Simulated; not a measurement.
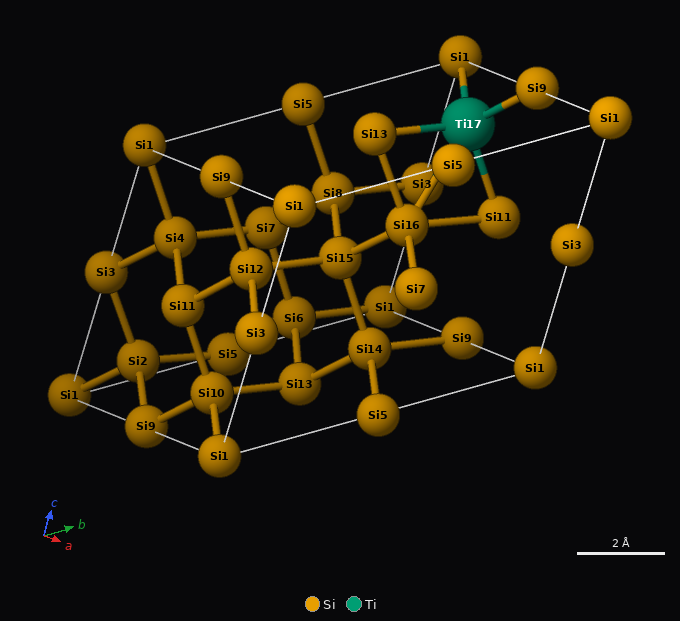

Fig. 1: The starting structure (ball-and-stick view of the cell of the calculation, seen slightly off an axis; atoms are numbered from 1 in the order of the input). An atom can appear more than once, as a periodic image.

Run report: TiSi16, molecular dynamics (part 1 of 4)

TiSi16 (defect cell, 17 atoms in the cell), computed with DFT PBE-D3(BJ), scalar-relativistic, plane waves, PAW, PAW set soft_1, no spin polarisation.

One setting was made poor on purpose. It belongs to a series of runs on one base structure; here: dynamics from the start. Figures and captions count atoms from 1; the log counts them from 0 in places.

## The program's output
```
Warning: md: disabling space-group detection — thermal motion breaks the input geometry's symmetry, so no spatial operation reduces the k-mesh or symmetrises the density; time reversal is kept, so that k and −k are solved as one point where they differ and the mesh holds both, and exact exchange and, on two spinor components, a DFT+U term hold to it where the run has them: on two components no moment then forms, and a state that bears one, which a typed moment (crystal.atoms[].spin; refused beside efield: under a hybrid functional) reaches, can lie lower, under hf by electronvolts; crystal.symmetry.detect: false (a key that needs symmetry detection or time reversal refuses this as the deck is read) with time_reversal: false beside it drops time reversal too
Engine: dft, aarch64-unknown-linux-gnu
Pseudopotentials: kind: paw
Pseudopotential: Si, paw, valence charge 4, recommended cutoff 420 eV (normal), [file]
Pseudopotential: Ti, paw, valence charge 12, recommended cutoff 420 eV (normal), [file]
Functional definition: PBE
  parameter kappa = 0.804
  parameter beta = 0.06672455060314922
  exchange = pbe_x(kappa = kappa, mu = beta*pi^2/3)
  correlation = pbe_c(beta = beta)
Crystal: 17 atoms, lattice volume = 320.206 Å³
Basis set: ecut = 420 eV, 6231 PW (Γ), exchange–correlation on 108×108×108 points (8 copies of the dense FFT grid, shifted against one another)
Bands: 55, of which v1, the nominal top of the filled ones, is band 38 counted from 1 (37 counted from 0)
Symmetry: 1 space group operations
k-points: 8
Non-local potential: Si, projectors of the file, l = 0: 2, l = 1: 2, l = 2: 1
Non-local potential: Ti, projectors of the file, l = 0: 3, l = 1: 2, l = 2: 3, l = 3: 1
PAW form: soft (Blöchl's): semilocal exchange-correlation on the pseudo side does not see the compensation charge
PAW one-centre angular grid: Si, 110 points (default); XC on 64 Gauss nodes
PAW one-centre angular grid: Ti, 590 points (default); XC on 64 Gauss nodes
Initial density: superposition of atomic densities (chi_scale 0.1, normalization cell, long waves kept (reshape's long-wave potential 0.02 eV rms))
Initial wavefunctions: pseudopotential atomic-orbital guess
Functional: x = pbe(κ = 0.804, μ = 0.2195149727645171), c = pbe(β = 0.06672455060314922)
SCF iter   1: F=—  HF=-12682.321146 eV  |F-HF|=—  |Δ(HF+E_count)|=         —  Δρ=9.23e-2  dr2=7.21e1  ethr=3.10e-3  ⟨swp⟩=8.2  Hψ=2347  notcnv=0  defer=28
preconditioner: auto → Kerker (q_TF=auto, 2.147 Å⁻¹)  [metal: Δε(μ)=0.000 eV  Ē_g=7.554 eV  σ=0.050 eV  W_gap=0.00  n_scr=58 (ndim 8)  ℏωp=17.1 eV  f_vac=0.000  D(μ)=18.06/eV (n_scr^D=168)]
SCF iter   2: F=—  HF=-12678.021932 eV  |F-HF|=—  |Δ(HF+E_count)|=    4.30e0  Δρ=4.29e-2  dr2=1.71e1  ethr=3.10e-3  ⟨swp⟩=4.0  Hψ=984  notcnv=0  defer=46
SCF iter   3: F=—  HF=-12676.141476 eV  |F-HF|=—  |Δ(HF+E_count)|=    1.88e0  Δρ=8.30e-3  dr2=5.40e-1  ethr=3.10e-3  ⟨swp⟩=3.1  Hψ=776  notcnv=0  defer=46
SCF iter   4: F=—  HF=-12676.104951 eV  |F-HF|=—  |Δ(HF+E_count)|=   3.65e-2  Δρ=2.49e-3  dr2=3.64e-2  ethr=7.11e-4  ⟨swp⟩=4.4  Hψ=658  notcnv=0  defer=28
SCF iter   5: F=—  HF=-12676.114033 eV  |F-HF|=—  |Δ(HF+E_count)|=   9.08e-3  Δρ=5.47e-4  dr2=1.83e-3  ethr=4.79e-5  ⟨swp⟩=2.8  Hψ=707  notcnv=0  defer=28
SCF iter   6: F=—  HF=-12676.114884 eV  |F-HF|=—  |Δ(HF+E_count)|=   8.51e-4  Δρ=1.52e-4  dr2=1.48e-4  ethr=2.41e-6  ⟨swp⟩=2.0  Hψ=664  notcnv=0  defer=28
SCF iter   7: F=—  HF=-12676.114912 eV  |F-HF|=—  |Δ(HF+E_count)|=   2.78e-5  Δρ=4.77e-5  dr2=1.41e-5  ethr=1.95e-7  ⟨swp⟩=2.1  Hψ=667  notcnv=0  defer=28
SCF iter   8: F=—  HF=-12676.114825 eV  |F-HF|=—  |Δ(HF+E_count)|=   8.65e-5  Δρ=1.93e-5  dr2=1.56e-6  ethr=1.86e-8  ⟨swp⟩=2.0  Hψ=739  notcnv=0  defer=28
SCF iter   9: F=—  HF=-12676.114826 eV  |F-HF|=—  |Δ(HF+E_count)|=   5.33e-7  Δρ=5.28e-6  dr2=1.38e-7  ethr=2.05e-9  ⟨swp⟩=2.0  Hψ=732  notcnv=0  defer=28
SCF iter  10: F=-12676.114826 eV  HF=-12676.114826 eV  |F-HF|=8.91e-11  |Δ(HF+E_count)|=   5.77e-8  Δρ=9.62e-7  dr2=5.76e-9  ethr=2.24e-11  ⟨swp⟩=5.0  Hψ=1516  notcnv=0
SCF 1 converged in 10 iterations: F = -12676.114826 eV  dr2 = 5.76e-9
  greatest PAW one-centre occupation: 0.999 electrons in one spin orbital (limit 2), on the Ti atom at site 16 (counted from 0), in its partial waves of l = 0
md step     0: t =     0.00 fs  T =  1200.0 K  F+E_penalty+E_count = -12676.11482573 eV  E_kin = 2.481792 eV  conserved = -12673.63303375 eV  (10 SCF iters)
Initial density: handed on by an earlier stage of this run
Initial wavefunctions: those handed on with the density
iter 1 solved again at ethr=2.53e-4 eV; its pass at ethr=3.10e-3 eV (dr2=1.93e-1 eV) is discarded
SCF iter   1: F=—  HF=-12675.784448 eV  |F-HF|=—  |Δ(HF+E_count)|=         —  Δρ=6.04e-3  dr2=1.96e-1  ethr=2.53e-4  ⟨swp⟩=4.1  Hψ=2862  notcnv=0
preconditioner: auto → Kerker (q_TF=auto, 2.147 Å⁻¹)  [metal: Δε(μ)=0.102 eV  Ē_g=7.558 eV  σ=0.050 eV  W_gap=0.43  n_scr=58 (ndim 8)  ℏωp=17.1 eV  f_vac=0.000  D(μ)=11.11/eV (n_scr^D=64)]
SCF iter   2: F=—  HF=-12675.752992 eV  |F-HF|=—  |Δ(HF+E_count)|=   3.15e-2  Δρ=3.40e-3  dr2=6.42e-2  ethr=2.53e-4  ⟨swp⟩=1.5  Hψ=448  notcnv=0
SCF iter   3: F=—  HF=-12675.739748 eV  |F-HF|=—  |Δ(HF+E_count)|=   1.32e-2  Δρ=3.29e-4  dr2=4.03e-4  ethr=8.44e-5  ⟨swp⟩=3.5  Hψ=831  notcnv=0
SCF iter   4: F=—  HF=-12675.739767 eV  |F-HF|=—  |Δ(HF+E_count)|=   1.97e-5  Δρ=9.96e-5  dr2=6.22e-5  ethr=5.30e-7  ⟨swp⟩=2.2  Hψ=747  notcnv=0
SCF iter   5: F=—  HF=-12675.739763 eV  |F-HF|=—  |Δ(HF+E_count)|=   3.98e-6  Δρ=2.59e-5  dr2=5.03e-6  ethr=8.18e-8  ⟨swp⟩=2.8  Hψ=716  notcnv=0
SCF iter   6: F=—  HF=-12675.739720 eV  |F-HF|=—  |Δ(HF+E_count)|=   4.34e-5  Δρ=1.06e-5  dr2=6.14e-7  ethr=6.61e-9  ⟨swp⟩=2.8  Hψ=777  notcnv=0
SCF iter   7: F=—  HF=-12675.739720 eV  |F-HF|=—  |Δ(HF+E_count)|=   1.63e-7  Δρ=2.61e-6  dr2=3.06e-8  ethr=8.08e-10  ⟨swp⟩=2.0  Hψ=740  notcnv=0
SCF iter   8: F=-12675.739720 eV  HF=-12675.739720 eV  |F-HF|=8.66e-10  |Δ(HF+E_count)|=   1.18e-8  Δρ=8.24e-7  dr2=2.64e-9  ethr=2.24e-11  ⟨swp⟩=4.8  Hψ=1374  notcnv=0
SCF 2 converged in 8 iterations: F = -12675.739720 eV  dr2 = 2.64e-9
md step     1: t =     6.00 fs  T =  1026.5 K  F+E_penalty+E_count = -12675.73972002 eV  E_kin = 2.123002 eV  conserved = -12673.61671842 eV  (8 SCF iters, 5 dispersion substeps)
[... from here on the SCF iterations and repeated set-up lines of each step are left out, up to the last step ...]
md step     2: t =    12.00 fs  T =   651.8 K  F+E_penalty+E_count = -12674.91404673 eV  E_kin = 1.348077 eV  conserved = -12673.56596968 eV  (8 SCF iters, 5 dispersion substeps)
md step     3: t =    18.00 fs  T =   404.0 K  F+E_penalty+E_count = -12674.37954575 eV  E_kin = 0.835525 eV  conserved = -12673.54402062 eV  (8 SCF iters, 5 dispersion substeps)
md step     4: t =    24.00 fs  T =   433.0 K  F+E_penalty+E_count = -12674.46482077 eV  E_kin = 0.895511 eV  conserved = -12673.56930937 eV  (7 SCF iters, 5 dispersion substeps)
md step     5: t =    30.00 fs  T =   594.1 K  F+E_penalty+E_count = -12674.82093181 eV  E_kin = 1.228687 eV  conserved = -12673.59224513 eV  (7 SCF iters, 5 dispersion substeps)
md step     6: t =    36.00 fs  T =   713.1 K  F+E_penalty+E_count = -12675.07100379 eV  E_kin = 1.474723 eV  conserved = -12673.59628046 eV  (7 SCF iters, 5 dispersion substeps)
md step     7: t =    42.00 fs  T =   735.7 K  F+E_penalty+E_count = -12675.11309251 eV  E_kin = 1.521630 eV  conserved = -12673.59146295 eV  (7 SCF iters, 5 dispersion substeps)
md step     8: t =    48.00 fs  T =   690.1 K  F+E_penalty+E_count = -12675.01096507 eV  E_kin = 1.427301 eV  conserved = -12673.58366454 eV  (7 SCF iters, 5 dispersion substeps)
md step     9: t =    54.00 fs  T =   627.3 K  F+E_penalty+E_count = -12674.87860153 eV  E_kin = 1.297315 eV  conserved = -12673.58128684 eV  (6 SCF iters, 5 dispersion substeps)
md step    10: t =    60.00 fs  T =   563.5 K  F+E_penalty+E_count = -12674.75188819 eV  E_kin = 1.165347 eV  conserved = -12673.58654091 eV  (8 SCF iters, 5 dispersion substeps)
md step    11: t =    66.00 fs  T =   479.0 K  F+E_penalty+E_count = -12674.57441313 eV  E_kin = 0.990664 eV  conserved = -12673.58374898 eV  (7 SCF iters, 5 dispersion substeps)
md step    12: t =    72.00 fs  T =   396.4 K  F+E_penalty+E_count = -12674.39363054 eV  E_kin = 0.819874 eV  conserved = -12673.57375688 eV  (7 SCF iters, 5 dispersion substeps)
md step    13: t =    78.00 fs  T =   375.1 K  F+E_penalty+E_count = -12674.34850440 eV  E_kin = 0.775773 eV  conserved = -12673.57273145 eV  (7 SCF iters, 5 dispersion substeps)
md step    14: t =    84.00 fs  T =   428.6 K  F+E_penalty+E_count = -12674.46311965 eV  E_kin = 0.886337 eV  conserved = -12673.57678311 eV  (7 SCF iters, 5 dispersion substeps)
md step    15: t =    90.00 fs  T =   523.2 K  F+E_penalty+E_count = -12674.66604543 eV  E_kin = 1.082045 eV  conserved = -12673.58400088 eV  (7 SCF iters, 5 dispersion substeps)
md step    16: t =    96.00 fs  T =   598.5 K  F+E_penalty+E_count = -12674.83155196 eV  E_kin = 1.237884 eV  conserved = -12673.59366791 eV  (7 SCF iters, 5 dispersion substeps)
md step    17: t =   102.00 fs  T =   590.4 K  F+E_penalty+E_count = -12674.81696142 eV  E_kin = 1.221132 eV  conserved = -12673.59582935 eV  (6 SCF iters, 5 dispersion substeps)
md step    18: t =   108.00 fs  T =   494.3 K  F+E_penalty+E_count = -12674.60692440 eV  E_kin = 1.022392 eV  conserved = -12673.58453213 eV  (7 SCF iters, 5 dispersion substeps)
md step    19: t =   114.00 fs  T =   393.5 K  F+E_penalty+E_count = -12674.38435168 eV  E_kin = 0.813785 eV  conserved = -12673.57056659 eV  (6 SCF iters, 5 dispersion substeps)
md step    20: t =   120.00 fs  T =   377.9 K  F+E_penalty+E_count = -12674.35396746 eV  E_kin = 0.781472 eV  conserved = -12673.57249556 eV  (7 SCF iters, 5 dispersion substeps)
md step    21: t =   126.00 fs  T =   445.3 K  F+E_penalty+E_count = -12674.50127439 eV  E_kin = 0.920951 eV  conserved = -12673.58032360 eV  (6 SCF iters, 5 dispersion substeps)
md step    22: t =   132.00 fs  T =   543.2 K  F+E_penalty+E_count = -12674.70782553 eV  E_kin = 1.123411 eV  conserved = -12673.58441412 eV  (7 SCF iters, 5 dispersion substeps)
md step    23: t =   138.00 fs  T =   628.7 K  F+E_penalty+E_count = -12674.89001426 eV  E_kin = 1.300266 eV  conserved = -12673.58974849 eV  (6 SCF iters, 5 dispersion substeps)
md step    24: t =   144.00 fs  T =   667.1 K  F+E_penalty+E_count = -12674.96901947 eV  E_kin = 1.379625 eV  conserved = -12673.58939424 eV  (7 SCF iters, 5 dispersion substeps)
md step    25: t =   150.00 fs  T =   658.5 K  F+E_penalty+E_count = -12674.94690872 eV  E_kin = 1.361955 eV  conserved = -12673.58495343 eV  (7 SCF iters, 5 dispersion substeps)
md step    26: t =   156.00 fs  T =   627.2 K  F+E_penalty+E_count = -12674.88256562 eV  E_kin = 1.297110 eV  conserved = -12673.58545590 eV  (6 SCF iters, 5 dispersion substeps)
md step    27: t =   162.00 fs  T =   577.5 K  F+E_penalty+E_count = -12674.77913286 eV  E_kin = 1.194286 eV  conserved = -12673.58484673 eV  (7 SCF iters, 5 dispersion substeps)
md step    28: t =   168.00 fs  T =   516.4 K  F+E_penalty+E_count = -12674.64751517 eV  E_kin = 1.068054 eV  conserved = -12673.57946106 eV  (7 SCF iters, 5 dispersion substeps)
md step    29: t =   174.00 fs  T =   479.1 K  F+E_penalty+E_count = -12674.56494478 eV  E_kin = 0.990923 eV  conserved = -12673.57402192 eV  (7 SCF iters, 5 dispersion substeps)
md step    30: t =   180.00 fs  T =   499.5 K  F+E_penalty+E_count = -12674.60773924 eV  E_kin = 1.033064 eV  conserved = -12673.57467498 eV  (8 SCF iters, 5 dispersion substeps)
md step    31: t =   186.00 fs  T =   574.5 K  F+E_penalty+E_count = -12674.76782088 eV  E_kin = 1.188081 eV  conserved = -12673.57974002 eV  (7 SCF iters, 5 dispersion substeps)
md step    32: t =   192.00 fs  T =   667.8 K  F+E_penalty+E_count = -12674.96813913 eV  E_kin = 1.381113 eV  conserved = -12673.58702626 eV  (7 SCF iters, 5 dispersion substeps)
md step    33: t =   198.00 fs  T =   727.5 K  F+E_penalty+E_count = -12675.09962806 eV  E_kin = 1.504497 eV  conserved = -12673.59513155 eV  (6 SCF iters, 5 dispersion substeps)
md step    34: t =   204.00 fs  T =   710.0 K  F+E_penalty+E_count = -12675.06199373 eV  E_kin = 1.468436 eV  conserved = -12673.59355762 eV  (7 SCF iters, 5 dispersion substeps)
md step    35: t =   210.00 fs  T =   643.2 K  F+E_penalty+E_count = -12674.90898790 eV  E_kin = 1.330158 eV  conserved = -12673.57882973 eV  (7 SCF iters, 5 dispersion substeps)
md step    36: t =   216.00 fs  T =   619.5 K  F+E_penalty+E_count = -12674.85622282 eV  E_kin = 1.281183 eV  conserved = -12673.57503959 eV  (7 SCF iters, 5 dispersion substeps)
md step    37: t =   222.00 fs  T =   668.8 K  F+E_penalty+E_count = -12674.96721881 eV  E_kin = 1.383154 eV  conserved = -12673.58406475 eV  (7 SCF iters, 5 dispersion substeps)
md step    38: t =   228.00 fs  T =   730.0 K  F+E_penalty+E_count = -12675.10230618 eV  E_kin = 1.509655 eV  conserved = -12673.59265084 eV  (7 SCF iters, 5 dispersion substeps)
md step    39: t =   234.00 fs  T =   737.7 K  F+E_penalty+E_count = -12675.11730467 eV  E_kin = 1.525605 eV  conserved = -12673.59169964 eV  (7 SCF iters, 5 dispersion substeps)
md step    40: t =   240.00 fs  T =   687.7 K  F+E_penalty+E_count = -12675.00554219 eV  E_kin = 1.422306 eV  conserved = -12673.58323631 eV  (8 SCF iters, 5 dispersion substeps)
md step    41: t =   246.00 fs  T =   626.8 K  F+E_penalty+E_count = -12674.87463878 eV  E_kin = 1.296423 eV  conserved = -12673.57821568 eV  (7 SCF iters, 5 dispersion substeps)
md step    42: t =   252.00 fs  T =   590.5 K  F+E_penalty+E_count = -12674.79945597 eV  E_kin = 1.221172 eV  conserved = -12673.57828446 eV  (7 SCF iters, 5 dispersion substeps)
md step    43: t =   258.00 fs  T =   580.9 K  F+E_penalty+E_count = -12674.78201137 eV  E_kin = 1.201409 eV  conserved = -12673.58060247 eV  (6 SCF iters, 5 dispersion substeps)
md step    44: t =   264.00 fs  T =   580.8 K  F+E_penalty+E_count = -12674.78548380 eV  E_kin = 1.201239 eV  conserved = -12673.58424523 eV  (7 SCF iters, 5 dispersion substeps)
md step    45: t =   270.00 fs  T =   567.3 K  F+E_penalty+E_count = -12674.75909634 eV  E_kin = 1.173215 eV  conserved = -12673.58588169 eV  (6 SCF iters, 5 dispersion substeps)
md step    46: t =   276.00 fs  T =   543.2 K  F+E_penalty+E_count = -12674.70113215 eV  E_kin = 1.123450 eV  conserved = -12673.57768168 eV  (6 SCF iters, 5 dispersion substeps)
md step    47: t =   282.00 fs  T =   568.9 K  F+E_penalty+E_count = -12674.74751210 eV  E_kin = 1.176499 eV  conserved = -12673.57101260 eV  (6 SCF iters, 5 dispersion substeps)
md step    48: t =   288.00 fs  T =   673.4 K  F+E_penalty+E_count = -12674.97999209 eV  E_kin = 1.392611 eV  conserved = -12673.58738061 eV  (6 SCF iters, 5 dispersion substeps)
md step    49: t =   294.00 fs  T =   756.2 K  F+E_penalty+E_count = -12675.16757383 eV  E_kin = 1.564021 eV  conserved = -12673.60355269 eV  (6 SCF iters, 5 dispersion substeps)
md step    50: t =   300.00 fs  T =   704.7 K  F+E_penalty+E_count = -12675.06006325 eV  E_kin = 1.457346 eV  conserved = -12673.60271677 eV  (8 SCF iters, 5 dispersion substeps)
md step    51: t =   306.00 fs  T =   530.5 K  F+E_penalty+E_count = -12674.67830056 eV  E_kin = 1.097095 eV  conserved = -12673.58120541 eV  (7 SCF iters, 5 dispersion substeps)
md step    52: t =   312.00 fs  T =   385.4 K  F+E_penalty+E_count = -12674.35676743 eV  E_kin = 0.797146 eV  conserved = -12673.55962147 eV  (7 SCF iters, 5 dispersion substeps)
md step    53: t =   318.00 fs  T =   392.0 K  F+E_penalty+E_count = -12674.38624532 eV  E_kin = 0.810772 eV  conserved = -12673.57547298 eV  (7 SCF iters, 5 dispersion substeps)
md step    54: t =   324.00 fs  T =   468.7 K  F+E_penalty+E_count = -12674.56105066 eV  E_kin = 0.969429 eV  conserved = -12673.59162206 eV  (6 SCF iters, 5 dispersion substeps)
md step    55: t =   330.00 fs  T =   506.7 K  F+E_penalty+E_count = -12674.63269675 eV  E_kin = 1.047977 eV  conserved = -12673.58471944 eV  (6 SCF iters, 5 dispersion substeps)
md step    56: t =   336.00 fs  T =   525.1 K  F+E_penalty+E_count = -12674.66314316 eV  E_kin = 1.086022 eV  conserved = -12673.57712125 eV  (7 SCF iters, 5 dispersion substeps)
md step    57: t =   342.00 fs  T =   563.9 K  F+E_penalty+E_count = -12674.75042409 eV  E_kin = 1.166331 eV  conserved = -12673.58409289 eV  (7 SCF iters, 5 dispersion substeps)
md step    58: t =   348.00 fs  T =   593.6 K  F+E_penalty+E_count = -12674.81836381 eV  E_kin = 1.227611 eV  conserved = -12673.59075324 eV  (7 SCF iters, 5 dispersion substeps)
md step    59: t =   354.00 fs  T =   586.2 K  F+E_penalty+E_count = -12674.79577868 eV  E_kin = 1.212405 eV  conserved = -12673.58337400 eV  (7 SCF iters, 5 dispersion substeps)
md step    60: t =   360.00 fs  T =   578.7 K  F+E_penalty+E_count = -12674.77818055 eV  E_kin = 1.196839 eV  conserved = -12673.58134110 eV  (8 SCF iters, 5 dispersion substeps)
md step    61: t =   366.00 fs  T =   576.9 K  F+E_penalty+E_count = -12674.78427910 eV  E_kin = 1.193206 eV  conserved = -12673.59107311 eV  (6 SCF iters, 5 dispersion substeps)
md step    62: t =   372.00 fs  T =   535.8 K  F+E_penalty+E_count = -12674.69447524 eV  E_kin = 1.108148 eV  conserved = -12673.58632739 eV  (6 SCF iters, 5 dispersion substeps)
md step    63: t =   378.00 fs  T =   483.1 K  F+E_penalty+E_count = -12674.57140916 eV  E_kin = 0.999115 eV  conserved = -12673.57229425 eV  (6 SCF iters, 5 dispersion substeps)
md step    64: t =   384.00 fs  T =   500.6 K  F+E_penalty+E_count = -12674.60661812 eV  E_kin = 1.035306 eV  conserved = -12673.57131234 eV  (6 SCF iters, 5 dispersion substeps)
md step    65: t =   390.00 fs  T =   589.3 K  F+E_penalty+E_count = -12674.80666603 eV  E_kin = 1.218820 eV  conserved = -12673.58784637 eV  (6 SCF iters, 5 dispersion substeps)
md step    66: t =   396.00 fs  T =   645.3 K  F+E_penalty+E_count = -12674.93485279 eV  E_kin = 1.334599 eV  conserved = -12673.60025418 eV  (6 SCF iters, 5 dispersion substeps)
```

Run time: the PBE-D3(BJ) dynamics run behind this (17 atoms in its input) needed 14 min of wall time on one thread of Arm Neoverse V2, with a peak memory of 0.67 GiB. Launch command: `dft run input.yaml --threads 1 --pin off --max-ram 3072MiB --backend cpu --events-out ev --progress --plain --runs-dir out`. The host was shared, and the program was a development build.
